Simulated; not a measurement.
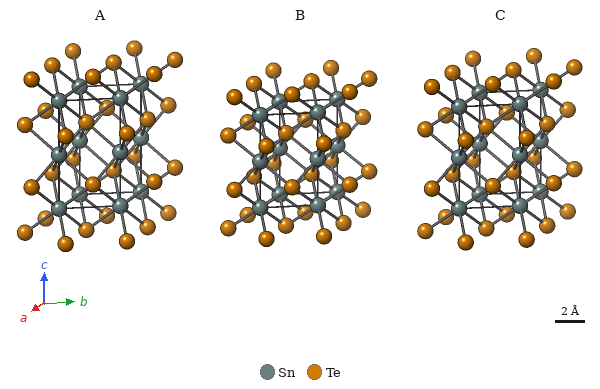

3 geometries from one relaxation of crystalline SnTe (built on the NiAs type), in shuffled order. A ball-and-stick model of the cell of the calculation, seen slightly off an axis.

Computed with an electronic-structure code, DFT, PBE, plane waves, PAW. (plane-wave cutoff 420 eV; k-point mesh 6 × 6 × 4; occupations fermi dirac; smearing width 0.02 eV; no spin polarisation; cell and atoms relaxed; force threshold 0.005 eV/Å)

**Put them in the order of the run, from the start to the converged end.**

B, C, A. They are steps 0, 2, 10, at +1.717 eV per cell of the calculation, +0.128 eV per cell of the calculation relative to the last. No atom moves by more than 0.005 Å relative to the cell. Cell: a = b 4.160 → 4.430 Å (+6.5 %), c 6.781 → 7.881 Å (+16.2 %). Volume +31.8 %. Near-neighbour distances that change, for instance: Sn–Te 2.940 → 3.228 Å. Among the angles between lasting bonds that change: Sn–Te–Sn 70.4° → 75.2°, Sn–Te–Sn 90.1° → 86.6°, Te–Sn–Te 89.9° → 93.4°. The space group stays P6_3/mmc (No. 194). After 7 accepted moves (10 points after the start) the energy has fallen by 1.717 eV per cell of the calculation. All forces vanish by symmetry, so only the cell relaxes. Pressure: 20.37 GPa at the start and 0.00 GPa at the end. The line search rejected the trial step at point 8 of the run. At 2 points the geometry stayed and the basis and grid were re-selected for the new cell (energy shift of 14.2 meV per cell of the calculation at most each time).

The PBE relaxation behind this (4 atoms in its input) took 53 s on 2 threads of Arm Neoverse N1, with a peak memory of 0.44 GiB. Command: `dft run input.yaml --threads 2 --pin off --max-ram 2211MiB --backend cpu --events-out ev --progress --plain --runs-dir out`. The host was shared with other jobs. The program was a development build.
